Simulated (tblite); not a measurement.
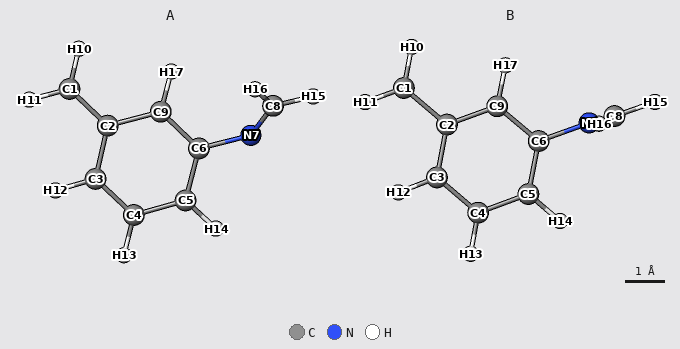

Two geometries of C8H8N (multiplicity 2), drawn at one scale. One is the start of a relaxation, the other its converged end. A ball-and-stick model, seen face on.

All numbers below come from GFN2-xTB geometry optimisation, gas phase (tblite). 

**Which one is relaxed?**

Structure A is the relaxed one. The energy falls by 9.02 kcal/mol in 96 geometry steps. The largest move after the best rigid fit is that of H16, 0.91 Å. By element the largest moves are H 0.91 Å, N 0.40 Å, C 0.27 Å. Some distances before and after: C1–C2 1.472 → 1.379 Å, C3–C4 1.413 → 1.373 Å, N7–C8 1.292 → 1.253 Å, C2–C3 1.393 → 1.424 Å. Among the angles between lasting bonds that change: C6–N7–C8 115.1° → 123.3°, C3–C2–C9 120.5° → 117.3°, C2–C3–H12 121.7° → 118.5°. Groups turn about C6–N7 by about 40°. Cost: 0.49 s on 1 thread of Arm Neoverse V2, with other jobs on the host.
